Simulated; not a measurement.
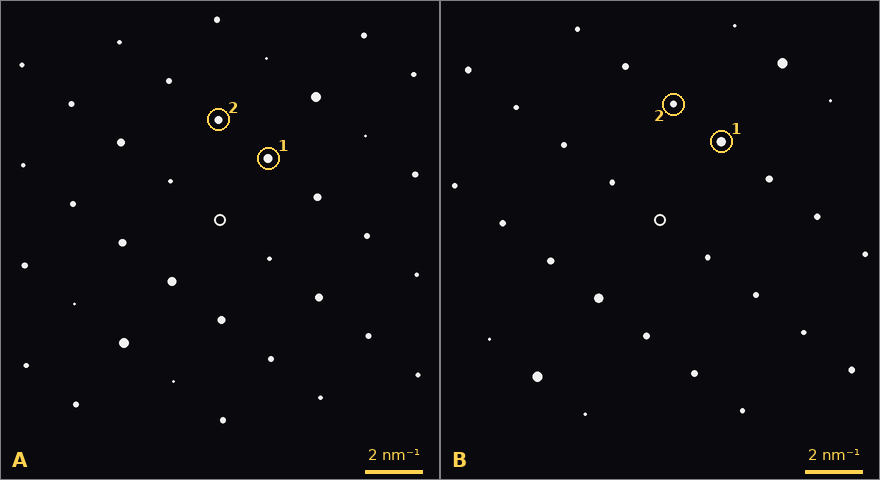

Kinematic electron diffraction patterns (120 kV, B = 0.5 Å², same scale) along [010] of the run's own cell, for the start and the end of one relaxation of Ca2Ga5 with DFT, PAW plane waves, lda. k mesh 3×3×10. The start is a generated model structure, and the relaxation ends in the nearest stationary point of its symmetry, not necessarily the ground state. Spot 1 is 0 0 -1 and spot 2 is -2 0 -1 in both.

Start structure:

```
CELL_PARAMETERS angstrom
9.35547 0.00000 0.00000
0.00000 9.35547 0.00000
0.00000 0.00000 2.86124
ATOMIC_POSITIONS crystal
Ga 0.50000 0.00000 0.00000
Ga 0.00000 0.50000 0.00000
Ga 0.20460 0.06350 0.00000
Ga 0.93650 0.20460 0.00000
Ga 0.79540 0.93650 0.00000
Ga 0.06350 0.79540 0.00000
Ga 0.70460 0.43650 0.00000
Ga 0.43650 0.29540 0.00000
Ga 0.29540 0.56350 0.00000
Ga 0.56350 0.70460 0.00000
Ca 0.67820 0.17820 0.50000
Ca 0.82180 0.67820 0.50000
Ca 0.32180 0.82180 0.50000
Ca 0.17820 0.32180 0.50000
```

Question: Which pattern belongs to the start structure, and which to the relaxed one?

Answer: B is the start: its cell gives d(1) = 2.861 Å, d(2) = 2.441 Å and an angle of 31.5°. A is the relaxed structure, with d(1) = 3.650 Å (+27.6 %), d(2) = 2.842 Å (+16.5 %) and 38.9°.

Question: Name reflections whose intensity changes strongly on relaxation.

Answer: 4 0 0 goes from 11 to 34 % of the strongest spot.

Question: Summarise the relaxation behind the change.

Answer: The volume changed by +19.7 % to 21.41 Å³ an atom; with the mean shift removed, the atoms moved by up to 0.26 Å relative to the cell; the space group stayed P4/mbm (No. 127); the free energy fell by 160 meV an atom. Relaxed cell: a = 9.061 Å, b = 9.061 Å, c = 3.650 Å, α = 90.00°, β = 90.00°, γ = 90.00°.

Run time: the run behind this (14 atoms in its input) needed 9.8 min of wall time on 2 threads of Arm Neoverse V1. Launch command: `dft run input.yaml --threads 2 --pin off --max-ram 3584MiB --backend cpu --events-out ev --progress --plain --runs-dir out`. The host was shared, and the program was a development build.
